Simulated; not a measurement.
# CaMgF4: the cell at several levels of theory, part 3 of 3

The system is CaMgF4 in the fluorite host structure, a generated structure that needn't be the ground state.

Plane waves. Earlier steps stand in the parts before.

## Step 4: PBEsol: cell and atoms

Start: the result of step 2.

Input file input.yaml:

```yaml
crystal:
  lattice:
    - [1.8837818377, 1.0876019527, 5.9386343639]
    - [-1.8837818377, 1.0876019527, 5.9386343639]
    - [0.0, -2.1752039005, 5.9386343648]
  atoms:
    - { symbol: Ca, position: [0.0, 0.0, 0.0] }
    - { symbol: F, position: [0.1314903571, 0.1314903571, 0.1314903571] }
    - { symbol: F, position: [0.3821826325, 0.3821826325, 0.3821826325] }
    - { symbol: Mg, position: [0.5, 0.5, 0.5] }
    - { symbol: F, position: [0.6178173675, 0.6178173675, 0.6178173675] }
    - { symbol: F, position: [0.8685096429, 0.8685096429, 0.8685096429] }
kpoints:
  mp_grid: { grid: [8, 8, 8] }
hamiltonian:
  xc: pbesol
scf:
  occupations: { method: fermi_dirac, width: 0.02 }
relax:
  f_tol: 0.005
  cell: {}
```

The run is started by

```bash
> dft run input.yaml --threads 4 --pin off --max-ram 6451MiB --backend cpu --events-out ev --progress --plain --runs-dir out
```

The program printed:

```text
Warning: RAYON_NUM_THREADS=4 ignored (pool sized by the plan → 4); use --threads N
basis.fft_grid_basis auto: the FFT boxes are laid along the combinations [[1, 0, -1], [0, 1, -1], [0, 0, 1]] of the cell's own vectors, 3.768, 3.768 and 6.324 Å long. The dense box has 27×27×45 points. Along the cell's own vectors, as sized, it would have 45×45×45, 2.78 times as many. Of the 12 symmetry operations that the crystal satisfies within crystal.symmetry.tolerance (time reversal apart; of a slab, those that keep its plane) the dense box along the cell's own vectors carries 12, and the one as laid loses 8 of those. basis.fft_grid_basis: typed keeps the cell's own vectors: state it where this run's energies or levels are differenced outside the engine with another run's, or held beside a run that keeps those vectors.
Engine: dft, x86_64-unknown-linux-gnu
Pseudopotentials: kind: paw
Pseudopotential: Ca, paw, valence charge 10, recommended cutoff 420 eV (normal), Ca.paw
Pseudopotential: F, paw, valence charge 7, recommended cutoff 420 eV (normal), F.paw
Pseudopotential: Mg, paw, valence charge 10, recommended cutoff 420 eV (normal), Mg.paw
Functional definition: PBEsol
  exchange = pbesol_x
  correlation = pbesol_c
Crystal: 6 atoms, lattice volume = 73.003 Å³
Basis set: ecut = 420 eV, 1459 PW (Γ), FFT grids on a1−a3, a2−a3, a3, exchange–correlation on 54×54×90 points (8 copies of the dense FFT grid, shifted against one another)
Bands: 30, of which v1, the nominal top of the filled ones, is band 24 counted from 1 (23 counted from 0)
Symmetry: 12 space group operations
Space group: R-3m (ITA 166), of the structure as read, at distance tolerance 4.2e-5 Å
k-points: 65 of 512
Non-local potential: Ca, projectors of the file, l = 0: 3, l = 1: 2, l = 2: 2
Non-local potential: F, projectors of the file, l = 0: 2, l = 1: 2, l = 2: 1
Non-local potential: Mg, projectors of the file, l = 0: 3, l = 1: 2, l = 2: 1
PAW form: soft (Blöchl's): semilocal exchange-correlation on the pseudo side does not see the compensation charge
PAW frozen core: Ca, regenerated for the run's functional, and the local potential with it (the file was generated under x = pbe(κ = 0.804, μ = 0.2195149727645171), c = pbe(β = 0.06672455060314922))
PAW frozen core: F, regenerated for the run's functional, and the local potential with it (the file was generated under x = pbe(κ = 0.804, μ = 0.2195149727645171), c = pbe(β = 0.06672455060314922))
PAW frozen core: Mg, regenerated for the run's functional, and the local potential with it (the file was generated under x = pbe(κ = 0.804, μ = 0.2195149727645171), c = pbe(β = 0.06672455060314922))
PAW one-centre angular grid: Ca, 110 points (default); XC on 64 Gauss nodes
PAW one-centre angular grid: F, 110 points (default); XC on 64 Gauss nodes
PAW one-centre angular grid: Mg, 110 points (default); XC on 64 Gauss nodes
Initial density: superposition of atomic densities (neutral atoms: chi_scale 0, normalization atom), corrected by the library's trained network
Initial wavefunctions: pseudopotential atomic-orbital guess
Functional: x = pbesol(κ = 0.804, μ = 0.12345679012345678), c = pbesol(β = 0.046)
SCF iter   1: F=—  HF=-6918.229136 eV  |F-HF|=—  |Δ(HF+E_count)|=         —  Δρ=1.44e-2  dr2=9.34e-2  ethr=1.77e-3  ⟨swp⟩=8.5  Hψ=10704  notcnv=0
preconditioner: auto → Resta (q_TF=auto, 2.544 Å⁻¹)  ε∞=3.4  [insulator: Δε(μ)=5.961 eV  Ē_g=17.272 eV  σ=0.020 eV  W_gap=1.00  n_scr=22 (ndim 8)  ℏωp=26.8 eV  f_vac=0.101  D(μ)=0.00/eV (n_scr^D=0)  ε∞_Penn≈3.4]
SCF iter   2: F=—  HF=-6918.200738 eV  |F-HF|=—  |Δ(HF+E_count)|=   2.84e-2  Δρ=2.27e-3  dr2=1.43e-3  ethr=1.95e-4  ⟨swp⟩=2.0  Hψ=3742  notcnv=0  defer=102
SCF iter   3: F=—  HF=-6918.200608 eV  |F-HF|=—  |Δ(HF+E_count)|=   1.30e-4  Δρ=9.66e-4  dr2=4.49e-4  ethr=2.98e-6  ⟨swp⟩=2.3  Hψ=3326  notcnv=0  defer=102
SCF iter   4: F=—  HF=-6918.200657 eV  |F-HF|=—  |Δ(HF+E_count)|=   4.93e-5  Δρ=2.99e-4  dr2=4.51e-5  ethr=9.36e-7  ⟨swp⟩=2.9  Hψ=3062  notcnv=0  defer=102
SCF iter   5: F=—  HF=-6918.200589 eV  |F-HF|=—  |Δ(HF+E_count)|=   6.79e-5  Δρ=9.44e-5  dr2=5.35e-6  ethr=9.40e-8  ⟨swp⟩=2.0  Hψ=3017  notcnv=0  defer=102
SCF iter   6: F=—  HF=-6918.200589 eV  |F-HF|=—  |Δ(HF+E_count)|=   4.06e-7  Δρ=2.36e-5  dr2=4.49e-7  ethr=1.11e-8  ⟨swp⟩=2.0  Hψ=2628  notcnv=0  defer=102
SCF iter   7: F=-6918.200589 eV  HF=-6918.200589 eV  |F-HF|=5.11e-8  |Δ(HF+E_count)|=   4.10e-7  Δρ=5.56e-6  dr2=2.74e-8  ethr=2.08e-10  ⟨swp⟩=4.0  Hψ=6608  notcnv=0
SCF 1 converged in 7 iterations: F = -6918.200589 eV  dr2 = 2.74e-8
relax step   1: F+E_penalty+E_count = -6918.20058898 eV  Δ(F+E_penalty+E_count) = +0.000e0 eV  max|allowed force component| = 4.935e-2 eV/Å  Δτ_max = 0.0000 Å  P = -3.860 GPa  Ω = 73.003 Å³  (7 SCF iters, dr2 threshold 1.00e-7 eV, accepted)
Crystal: 6 atoms, lattice volume = 70.980 Å³
Basis set: ecut = 420 eV, 1399 PW (Γ), FFT grids on a1−a3, a2−a3, a3, exchange–correlation on 54×54×90 points (8 copies of the dense FFT grid, shifted against one another)
Initial density: handed on by an earlier stage of this run
Initial wavefunctions: those handed on with the density
iter 1 solved again at ethr=1.53e-5 eV; its pass at ethr=3.10e-3 eV (dr2=7.32e-3 eV) is discarded
SCF iter   1: F=—  HF=-6918.244426 eV  |F-HF|=—  |Δ(HF+E_count)|=         —  Δρ=2.59e-3  dr2=7.29e-3  ethr=1.53e-5  ⟨swp⟩=1.5  Hψ=9342  notcnv=0
preconditioner: auto → Resta (q_TF=auto, 2.556 Å⁻¹)  ε∞=3.4  [insulator: Δε(μ)=6.271 eV  Ē_g=17.545 eV  σ=0.020 eV  W_gap=1.00  n_scr=22 (ndim 8)  ℏωp=27.2 eV  f_vac=0.093  D(μ)=0.00/eV (n_scr^D=0)  ε∞_Penn≈3.4]
SCF iter   2: F=—  HF=-6918.242214 eV  |F-HF|=—  |Δ(HF+E_count)|=   2.21e-3  Δρ=1.51e-3  dr2=2.22e-3  ethr=1.52e-5  ⟨swp⟩=2.8  Hψ=3494  notcnv=0
SCF iter   3: F=—  HF=-6918.241531 eV  |F-HF|=—  |Δ(HF+E_count)|=   6.83e-4  Δρ=7.52e-4  dr2=3.93e-4  ethr=4.62e-6  ⟨swp⟩=2.0  Hψ=3318  notcnv=0
SCF iter   4: F=—  HF=-6918.241436 eV  |F-HF|=—  |Δ(HF+E_count)|=   9.48e-5  Δρ=2.04e-4  dr2=3.09e-5  ethr=8.19e-7  ⟨swp⟩=2.0  Hψ=2830  notcnv=0
SCF iter   5: F=—  HF=-6918.241454 eV  |F-HF|=—  |Δ(HF+E_count)|=   1.81e-5  Δρ=5.35e-5  dr2=2.21e-6  ethr=6.44e-8  ⟨swp⟩=2.0  Hψ=2878  notcnv=0
SCF iter   6: F=—  HF=-6918.241459 eV  |F-HF|=—  |Δ(HF+E_count)|=   4.85e-6  Δρ=4.00e-5  dr2=6.63e-7  ethr=1.25e-9  ⟨swp⟩=4.8  Hψ=6715  notcnv=0
SCF iter   7: F=-6918.241459 eV  HF=-6918.241459 eV  |F-HF|=7.33e-8  |Δ(HF+E_count)|=   9.37e-8  Δρ=9.20e-6  dr2=3.62e-8  ethr=1.25e-9  ⟨swp⟩=4.0  Hψ=6546  notcnv=0
SCF 2 converged in 7 iterations: F = -6918.241459 eV  dr2 = 3.62e-8
relax step   2: F+E_penalty+E_count = -6918.24145945 eV  Δ(F+E_penalty+E_count) = -4.087e-2 eV  max|allowed force component| = 6.293e-2 eV/Å  Δτ_max = 0.0131 Å  P = -1.170 GPa  Ω = 70.980 Å³  energy of the carried Pulay correction = +9.048e-3 eV  (7 SCF iters, dr2 threshold 6.00e-7 eV, accepted)
Crystal: 6 atoms, lattice volume = 70.091 Å³
Basis set: ecut = 420 eV, 1393 PW (Γ), FFT grids on a1−a3, a2−a3, a3, exchange–correlation on 54×54×90 points (8 copies of the dense FFT grid, shifted against one another)
iter 1 solved again at ethr=2.26e-6 eV; its pass at ethr=3.10e-3 eV (dr2=1.09e-3 eV) is discarded
SCF iter   1: F=—  HF=-6918.250127 eV  |F-HF|=—  |Δ(HF+E_count)|=         —  Δρ=1.28e-3  dr2=1.08e-3  ethr=2.26e-6  ⟨swp⟩=2.0  Hψ=9957  notcnv=0
preconditioner: auto → Resta (q_TF=auto, 2.561 Å⁻¹)  ε∞=3.4  [insulator: Δε(μ)=6.384 eV  Ē_g=17.665 eV  σ=0.020 eV  W_gap=1.00  n_scr=22 (ndim 8)  ℏωp=27.3 eV  f_vac=0.093  D(μ)=0.00/eV (n_scr^D=0)  ε∞_Penn≈3.4]
SCF iter   2: F=—  HF=-6918.249811 eV  |F-HF|=—  |Δ(HF+E_count)|=   3.16e-4  Δρ=7.30e-4  dr2=3.33e-4  ethr=2.25e-6  ⟨swp⟩=3.0  Hψ=3698  notcnv=0
SCF iter   3: F=—  HF=-6918.249687 eV  |F-HF|=—  |Δ(HF+E_count)|=   1.24e-4  Δρ=2.78e-4  dr2=4.32e-5  ethr=6.94e-7  ⟨swp⟩=2.8  Hψ=3874  notcnv=0
SCF iter   4: F=—  HF=-6918.249686 eV  |F-HF|=—  |Δ(HF+E_count)|=   8.70e-7  Δρ=8.93e-5  dr2=5.98e-6  ethr=9.01e-8  ⟨swp⟩=2.0  Hψ=2740  notcnv=0
SCF iter   5: F=-6918.249690 eV  HF=-6918.249689 eV  |F-HF|=9.04e-7  |Δ(HF+E_count)|=   3.21e-6  Δρ=2.28e-5  dr2=4.24e-7  ethr=1.25e-9  ⟨swp⟩=3.0  Hψ=7993  notcnv=0
SCF 3 converged in 5 iterations: F = -6918.249690 eV  dr2 = 4.24e-7
relax step   3: F+E_penalty+E_count = -6918.24969026 eV  Δ(F+E_penalty+E_count) = -8.231e-3 eV  max|allowed force component| = 1.298e-2 eV/Å  Δτ_max = 0.0092 Å  P = +0.055 GPa  Ω = 70.091 Å³  energy of the carried Pulay correction = +1.310e-2 eV  (5 SCF iters, dr2 threshold 6.00e-7 eV, accepted)
Crystal: 6 atoms, lattice volume = 70.117 Å³
iter 1 solved again at ethr=8.40e-9 eV; its pass at ethr=3.10e-3 eV (dr2=4.03e-6 eV) is discarded
SCF iter   1: F=—  HF=-6918.249657 eV  |F-HF|=—  |Δ(HF+E_count)|=         —  Δρ=1.12e-4  dr2=4.28e-6  ethr=8.40e-9  ⟨swp⟩=2.0  Hψ=8936  notcnv=0
preconditioner: auto → Resta (q_TF=auto, 2.561 Å⁻¹)  ε∞=3.4  [insulator: Δε(μ)=6.405 eV  Ē_g=17.690 eV  σ=0.020 eV  W_gap=1.00  n_scr=22 (ndim 8)  ℏωp=27.3 eV  f_vac=0.094  D(μ)=0.00/eV (n_scr^D=0)  ε∞_Penn≈3.4]
SCF iter   2: F=—  HF=-6918.249609 eV  |F-HF|=—  |Δ(HF+E_count)|=   4.86e-5  Δρ=5.77e-5  dr2=1.10e-6  ethr=8.40e-9  ⟨swp⟩=2.0  Hψ=3493  notcnv=0
SCF iter   3: F=—  HF=-6918.249609 eV  |F-HF|=—  |Δ(HF+E_count)|=   1.37e-7  Δρ=2.23e-5  dr2=2.45e-7  ethr=2.30e-9  ⟨swp⟩=2.0  Hψ=3037  notcnv=0
SCF iter   4: F=-6918.249609 eV  HF=-6918.249609 eV  |F-HF|=9.52e-9  |Δ(HF+E_count)|=   2.04e-8  Δρ=4.87e-6  dr2=1.97e-8  ethr=1.20e-10  ⟨swp⟩=3.0  Hψ=7208  notcnv=0
SCF 4 converged in 4 iterations: F = -6918.249609 eV  dr2 = 1.97e-8
relax step   4: F+E_penalty+E_count = -6918.24960866 eV  Δ(F+E_penalty+E_count) = +8.160e-5 eV  max|allowed force component| = 3.730e-3 eV/Å  Δτ_max = 0.0012 Å  P = +0.007 GPa  Ω = 70.117 Å³  energy of the carried Pulay correction = +1.299e-2 eV  (4 SCF iters, dr2 threshold 5.74e-8 eV, accepted)
Crystal: 6 atoms, lattice volume = 70.118 Å³
iter 1 solved again at ethr=1.99e-9 eV; its pass at ethr=3.10e-3 eV (dr2=9.57e-7 eV) is discarded
SCF iter   1: F=—  HF=-6918.249662 eV  |F-HF|=—  |Δ(HF+E_count)|=         —  Δρ=5.15e-5  dr2=1.51e-6  ethr=1.99e-9  ⟨swp⟩=3.1  Hψ=10470  notcnv=0
preconditioner: auto → Resta (q_TF=auto, 2.561 Å⁻¹)  ε∞=3.4  [insulator: Δε(μ)=6.404 eV  Ē_g=17.689 eV  σ=0.020 eV  W_gap=1.00  n_scr=22 (ndim 8)  ℏωp=27.3 eV  f_vac=0.094  D(μ)=0.00/eV (n_scr^D=0)  ε∞_Penn≈3.4]
SCF iter   2: F=—  HF=-6918.249615 eV  |F-HF|=—  |Δ(HF+E_count)|=   4.76e-5  Δρ=2.96e-5  dr2=5.30e-7  ethr=1.99e-9  ⟨swp⟩=2.0  Hψ=3508  notcnv=0
SCF iter   3: F=—  HF=-6918.249615 eV  |F-HF|=—  |Δ(HF+E_count)|=   6.48e-8  Δρ=1.56e-5  dr2=9.03e-8  ethr=1.10e-9  ⟨swp⟩=2.0  Hψ=2772  notcnv=0
SCF iter   4: F=-6918.249615 eV  HF=-6918.249615 eV  |F-HF|=1.99e-9  |Δ(HF+E_count)|=   2.26e-8  Δρ=3.26e-6  dr2=2.99e-9  ethr=2.05e-11  ⟨swp⟩=3.0  Hψ=8527  notcnv=0
SCF 5 converged in 4 iterations: F = -6918.249615 eV  dr2 = 2.99e-9
relax step   5: F+E_penalty+E_count = -6918.24961458 eV  Δ(F+E_penalty+E_count) = -5.918e-6 eV  max|allowed force component| = 1.019e-3 eV/Å  Δτ_max = 0.0002 Å  P = +0.001 GPa  Ω = 70.118 Å³  energy of the carried Pulay correction = +1.298e-2 eV  (4 SCF iters, dr2 threshold 9.85e-9 eV, accepted)
Basis set: ecut = 420 eV, 1393 PW (Γ), FFT grids on a1−a3, a2−a3, a3, exchange–correlation on 50×50×90 points (8 copies of the dense FFT grid, shifted against one another)
Initial wavefunctions: pseudopotential atomic-orbital guess (no wavefunctions were taken with the density)
iter 1 solved again at ethr=2.45e-7 eV; its pass at ethr=3.10e-3 eV (dr2=1.18e-4 eV) is discarded
SCF iter   1: F=—  HF=-6918.239501 eV  |F-HF|=—  |Δ(HF+E_count)|=         —  Δρ=4.22e-4  dr2=1.77e-5  ethr=2.45e-7  ⟨swp⟩=3.0  Hψ=15596  notcnv=0
SCF iter   2: F=—  HF=-6918.239478 eV  |F-HF|=—  |Δ(HF+E_count)|=   2.30e-5  Δρ=1.82e-4  dr2=4.21e-6  ethr=3.70e-8  ⟨swp⟩=2.0  Hψ=3445  notcnv=0
SCF iter   3: F=—  HF=-6918.239480 eV  |F-HF|=—  |Δ(HF+E_count)|=   1.35e-6  Δρ=7.09e-5  dr2=4.32e-7  ethr=8.77e-9  ⟨swp⟩=2.2  Hψ=2449  notcnv=0
SCF iter   4: F=—  HF=-6918.239480 eV  |F-HF|=—  |Δ(HF+E_count)|=   5.31e-7  Δρ=3.82e-6  dr2=4.94e-9  ethr=8.99e-10  ⟨swp⟩=2.0  Hψ=3185  notcnv=0
SCF iter   5: F=—  HF=-6918.239480 eV  |F-HF|=—  |Δ(HF+E_count)|=  5.91e-11  Δρ=1.11e-6  dr2=4.72e-10  ethr=1.03e-11  ⟨swp⟩=2.0  Hψ=3184  notcnv=0
SCF iter   6: F=—  HF=-6918.239480 eV  |F-HF|=—  |Δ(HF+E_count)|=  6.23e-10  Δρ=3.06e-7  dr2=6.99e-11  ethr=1.00e-12  ⟨swp⟩=4.0  Hψ=6621  notcnv=0
SCF iter   7: F=-6918.239480 eV  HF=-6918.239480 eV  |F-HF|=1.00e-11  |Δ(HF+E_count)|=  1.13e-10  Δρ=7.94e-8  dr2=5.88e-12  ethr=1.00e-12  ⟨swp⟩=4.0  Hψ=6489  notcnv=0
SCF 6 converged in 7 iterations: F = -6918.239480 eV  dr2 = 5.88e-12
relax step   6: F+E_penalty+E_count = -6918.23948032 eV  Δ(F+E_penalty+E_count) = +1.013e-2 eV  max|allowed force component| = 8.808e-4 eV/Å  Δτ_max = 0.0000 Å  P = -0.320 GPa  Ω = 70.118 Å³  stress off target by 3.35e-1 GPa  SCF on the basis re-selected at this cell (its energy is not comparable with the rows above)  (7 SCF iters)
basis re-selected at this cell: Δ(F+E_penalty+E_count) = +1.013e-2 eV, ΔP = -0.321 GPa vs the last step (what re-selecting the basis moved, of the pressure what is left beyond the Pulay correction that the steps carried, after the strain that the cell walked since its last selection, with what the two solves' SCF thresholds leave and, on support functions, any second-order correction that the steps lacked; it is no measure of the basis error at this ecutwfc). The dense FFT grid was sized anew with the basis: this SCF ran on 25×25×45 points, the steps before it on 27×27×45, so part of this shift can come from that change (see relax.cell in the input reference). This SCF's stress stands 3.35e-1 GPa from its target on what of the cell is left free (relax.cell.stress_tol is 5.00e-2 GPa) and its largest allowed force component is 8.81e-4 eV/Å (relax.f_tol is 5.00e-3 eV/Å): not within both, so this SCF does not close the relaxation
Crystal: 6 atoms, lattice volume = 69.889 Å³
Basis set: ecut = 420 eV, 1381 PW (Γ), FFT grids on a1−a3, a2−a3, a3, exchange–correlation on 50×50×90 points (8 copies of the dense FFT grid, shifted against one another)
iter 1 solved again at ethr=1.62e-7 eV; its pass at ethr=3.10e-3 eV (dr2=7.77e-5 eV) is discarded
SCF iter   1: F=—  HF=-6918.240814 eV  |F-HF|=—  |Δ(HF+E_count)|=         —  Δρ=2.58e-4  dr2=8.05e-5  ethr=1.62e-7  ⟨swp⟩=2.1  Hψ=9043  notcnv=0
preconditioner: auto → Resta (q_TF=auto, 2.563 Å⁻¹)  ε∞=3.4  [insulator: Δε(μ)=6.417 eV  Ē_g=17.702 eV  σ=0.020 eV  W_gap=1.00  n_scr=22 (ndim 8)  ℏωp=27.4 eV  f_vac=0.094  D(μ)=0.00/eV (n_scr^D=0)  ε∞_Penn≈3.4]
SCF iter   2: F=—  HF=-6918.240760 eV  |F-HF|=—  |Δ(HF+E_count)|=   5.43e-5  Δρ=1.59e-4  dr2=2.62e-5  ethr=1.62e-7  ⟨swp⟩=2.6  Hψ=3473  notcnv=0
SCF iter   3: F=—  HF=-6918.240753 eV  |F-HF|=—  |Δ(HF+E_count)|=   7.57e-6  Δρ=8.25e-5  dr2=3.89e-6  ethr=5.47e-8  ⟨swp⟩=2.1  Hψ=2883  notcnv=0
SCF iter   4: F=—  HF=-6918.240752 eV  |F-HF|=—  |Δ(HF+E_count)|=   3.83e-7  Δρ=2.26e-5  dr2=3.71e-7  ethr=8.10e-9  ⟨swp⟩=2.0  Hψ=2747  notcnv=0
SCF iter   5: F=-6918.240752 eV  HF=-6918.240752 eV  |F-HF|=6.20e-8  |Δ(HF+E_count)|=   2.26e-7  Δρ=6.21e-6  dr2=2.92e-8  ethr=5.83e-10  ⟨swp⟩=4.0  Hψ=6418  notcnv=0
SCF 7 converged in 5 iterations: F = -6918.240752 eV  dr2 = 2.92e-8
relax step   7: F+E_penalty+E_count = -6918.24075245 eV  Δ(F+E_penalty+E_count) = -1.272e-3 eV  max|allowed force component| = 3.658e-3 eV/Å  Δτ_max = 0.0004 Å  P = +0.010 GPa  Ω = 69.889 Å³  energy of the carried Pulay correction = +1.046e-3 eV  (5 SCF iters, dr2 threshold 2.80e-7 eV, accepted)
iter 1 solved again at ethr=2.49e-7 eV; its pass at ethr=3.10e-3 eV (dr2=1.19e-4 eV) is discarded
SCF iter   1: F=—  HF=-6918.239756 eV  |F-HF|=—  |Δ(HF+E_count)|=         —  Δρ=4.26e-5  dr2=2.25e-7  ethr=2.49e-7  ⟨swp⟩=3.0  Hψ=15536  notcnv=0
preconditioner: auto → Resta (q_TF=auto, 2.563 Å⁻¹)  ε∞=3.4  [insulator: Δε(μ)=6.425 eV  Ē_g=17.711 eV  σ=0.020 eV  W_gap=1.00  n_scr=22 (ndim 8)  ℏωp=27.4 eV  f_vac=0.094  D(μ)=0.00/eV (n_scr^D=0)  ε∞_Penn≈3.4]
SCF iter   2: F=—  HF=-6918.239726 eV  |F-HF|=—  |Δ(HF+E_count)|=   3.05e-5  Δρ=1.91e-5  dr2=6.81e-8  ethr=4.70e-10  ⟨swp⟩=3.0  Hψ=3889  notcnv=0
SCF iter   3: F=—  HF=-6918.239726 eV  |F-HF|=—  |Δ(HF+E_count)|=   4.23e-8  Δρ=8.50e-6  dr2=1.63e-8  ethr=1.42e-10  ⟨swp⟩=2.0  Hψ=2742  notcnv=0
SCF iter   4: F=—  HF=-6918.239726 eV  |F-HF|=—  |Δ(HF+E_count)|=   2.08e-8  Δρ=2.45e-6  dr2=2.76e-9  ethr=3.39e-11  ⟨swp⟩=2.0  Hψ=2799  notcnv=0
SCF iter   5: F=—  HF=-6918.239726 eV  |F-HF|=—  |Δ(HF+E_count)|=   2.26e-9  Δρ=8.50e-7  dr2=5.00e-10  ethr=5.75e-12  ⟨swp⟩=2.0  Hψ=3033  notcnv=0
SCF iter   6: F=—  HF=-6918.239726 eV  |F-HF|=—  |Δ(HF+E_count)|=   1.17e-9  Δρ=3.77e-7  dr2=7.20e-11  ethr=1.04e-12  ⟨swp⟩=2.0  Hψ=3091  notcnv=0
SCF iter   7: F=-6918.239726 eV  HF=-6918.239726 eV  |F-HF|=4.55e-12  |Δ(HF+E_count)|=  9.00e-11  Δρ=9.01e-8  dr2=2.86e-12  ethr=1.00e-12  ⟨swp⟩=4.0  Hψ=6561  notcnv=0
SCF 8 converged in 7 iterations: F = -6918.239726 eV  dr2 = 2.86e-12
relax step   8: F+E_penalty+E_count = -6918.23972585 eV  Δ(F+E_penalty+E_count) = +1.027e-3 eV  max|allowed force component| = 3.655e-3 eV/Å  Δτ_max = 0.0000 Å  P = -0.008 GPa  Ω = 69.889 Å³  stress off target by 1.20e-2 GPa  SCF on the basis re-selected at this cell (its energy is not comparable with the rows above)  (7 SCF iters)
basis re-selected at this cell: Δ(F+E_penalty+E_count) = +1.027e-3 eV, ΔP = -0.019 GPa vs the last step (what re-selecting the basis moved, of the pressure what is left beyond the Pulay correction that the steps carried, after the strain that the cell walked since its last selection, with what the two solves' SCF thresholds leave and, on support functions, any second-order correction that the steps lacked; it is no measure of the basis error at this ecutwfc). This SCF's stress stands 1.20e-2 GPa from its target on what of the cell is left free (relax.cell.stress_tol is 5.00e-2 GPa) and its largest allowed force component is 3.65e-3 eV/Å (relax.f_tol is 5.00e-3 eV/Å): within both
SCF converged after 7 iterations
Free energy (F): -6918.239726 eV
Harris-Foulkes:  -6918.239726 eV  (|F-HF|=4.55e-12)
Internal energy: -6918.239726 eV  (E = F + TS)
E sigma→0 (E₀):  -6918.239726 eV
Fermi energy:    7.167404 eV
--- Per-component energies (eV) ---
  E_band       = -564.199020
  E_kinetic    = 1185.503933
  E_local      = -4285.329680  (includes V_loc(G=0)·N_el)
  E_nonlocal   = 455.271364
  E_hartree    = 1527.452459
  E_xc         = -482.371549
  E_vxc        = -617.668315  (∫ρ·V_xc dr)
  E_paw        = -1893.914159  (= ΣΔE_a)
  E_vpaw       = -356.889360  (= ΣTr[D̂ρ^β])
  E_aug_tail   = 0.008158  (compensation charges beyond the density's cutoff)
  E_ewald      = -3425.207679
  E_core_change = 0.347427  (= ΣΔE_core)
  E_smearing   = -0.000000  (= −TS)
  E_closure    = -0.000000  (closes the sum)
  Σ components = -6918.239726   (vs F -6918.239726, Δ=0.00e0)
--- Forces (eV/Å), atoms counted from 1 ---
  atom   1  Ca    -0.00000000     0.00000000     0.00000000
  atom   2  F     -0.00000000    -0.00000000    -0.00109386
  atom   3  F     -0.00000000     0.00000000     0.00365484
  atom   4  Mg    -0.00000000     0.00000000    -0.00000000
  atom   5  F      0.00000000    -0.00000000    -0.00365484
  atom   6  F      0.00000000     0.00000000     0.00109386
  max |Σ_I F_I| component: 1.16e-18 eV/Å
--- Stress (GPa, compression-positive) ---
       -0.011970       0.000000      -0.000000
        0.000000      -0.011970       0.000000
       -0.000000       0.000000      -0.000693
  P = ⅓ Tr σ = -0.0082 GPa (-0.082 kbar)
--- Relaxed structure (6 steps of the walk, 6 accepted, 2 SCFs on fresh bases) ---
  F+E_penalty+E_count = -6918.23972585 eV   max|allowed force component| = 3.655e-3 eV/Å   (the final SCF, on the basis selected at the relaxed cell)
  cell:  # Å, volume = 69.8888 Å³
    - [1.8537341661495432, 1.0702539214495652, 5.871137129471186]
    - [-1.8537341661495432, 1.0702539214495652, 5.871137129471186]
    - [2.3206293659935216e-33, -2.1405078380477693, 5.871137130355545]
  atoms:
    - { symbol: Ca, position: [7.676713652035035e-20, 7.676713652035171e-20, 7.676713661414016e-20] }
    - { symbol: F, position: [0.13139035601649993, 0.13139035601649993, 0.13139035601649995] }
    - { symbol: F, position: [0.3819038250206501, 0.3819038250206501, 0.3819038250206502] }
    - { symbol: Mg, position: [0.5, 0.5, 0.49999999999999994] }
    - { symbol: F, position: [0.6180961749793499, 0.6180961749793499, 0.61809617497935] }
    - { symbol: F, position: [0.8686096439835, 0.8686096439835, 0.8686096439835002] }
```

Run time: 17 s. Hardware: 4 threads of AMD EPYC 7R43 (Zen 3), shared host; peak memory 0.5 GiB.

The path of the relaxation:

| step | energy change (meV/atom) | largest force (eV/Å) | pressure (GPa) | volume (Å³/atom) |
| --- | --- | --- | --- | --- |
| 1 | 0.0 | 0.0494 | -3.86 | 12.167 |
| 2 | -6.8 | 0.0629 | -1.17 | 11.830 |
| 3 | -8.2 | 0.0130 | 0.05 | 11.682 |
| 4 | -8.2 | 0.0037 | 0.01 | 11.686 |
| 5 | -8.2 | 0.0010 | 0.00 | 11.686 |
| 6 | -6.5 | 0.0009 | -0.32 | 11.686 |
| 7 | -6.7 | 0.0037 | 0.01 | 11.648 |
| 8 | -6.5 | 0.0037 | -0.01 | 11.648 |

Steps 6, 8 solve the same cell on a plane-wave basis chosen anew, so the energy can jump there without a move.

The table lists every geometry solved, with passes on a fresh basis, whose energies don't compare exactly with the rows above.

|  | before | after | change |
| --- | --- | --- | --- |
| a (Å) | 3.768 | 3.707 | -1.60 % |
| c (Å) | 17.816 | 17.613 | -1.14 % |
| volume (Å³/atom) | 12.167 | 11.648 | -4.27 % |
| shortest distance (Å) | 2.099 | 2.080 | -0.90 % |
| space group | R-3m | R-3m | same |

## Step 5: The cells side by side

The summary covers parts 1 to 3.

```
 level  a (Å)   c (Å)  volume (Å³/atom)  space group  SCF geometries
   PBE  3.768  17.816            12.167         R-3m               9
r2SCAN  3.712  17.592            11.662         R-3m               5
PBEsol  3.707  17.613            11.648         R-3m               8
```

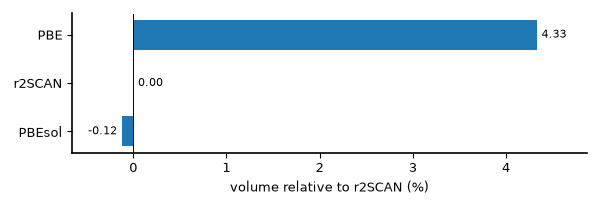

Relaxed volume of each level against r2SCAN.

**Reading.** The first relaxation changed the volume by +0.7 % from the start. The volume runs from PBEsol (least) to PBE (most), a spread of 4.5 %, or 1.5 % in length if all axes shared it alike.
